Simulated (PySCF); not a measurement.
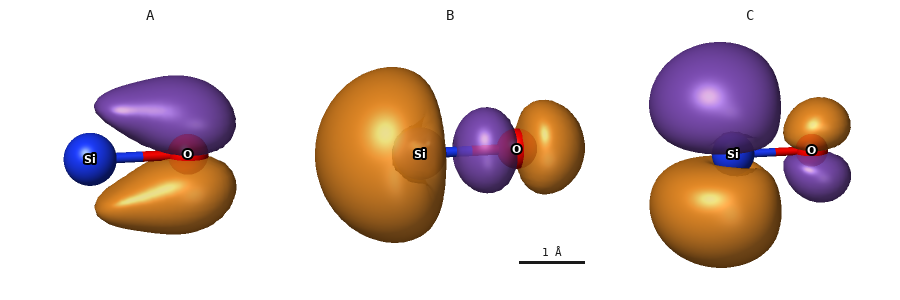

*SiO (charge +1, doublet). Three frontier α-spin orbitals, each drawn at the value that holds 80 % of its norm (orange and purple are the two phases), in no order; of a degenerate pair one member is drawn.*

The calculation used PBE0/def2-SVPD, non-relativistic Hamiltonian with scalar-relativistic core potentials where named, at a bond length of 1.546 Å (PySCF 2.14.0).

**Name the orbitals and rank them from lowest to highest energy.**

Orbital B: σ, occupied in this spin, −18.37 eV; mainly on Si (65 %).
Orbital A: π, occupied in this spin, −18.15 eV; mainly on O (85 %).
Orbital C: π, empty in this spin, −10.03 eV; mainly on Si (90 %).
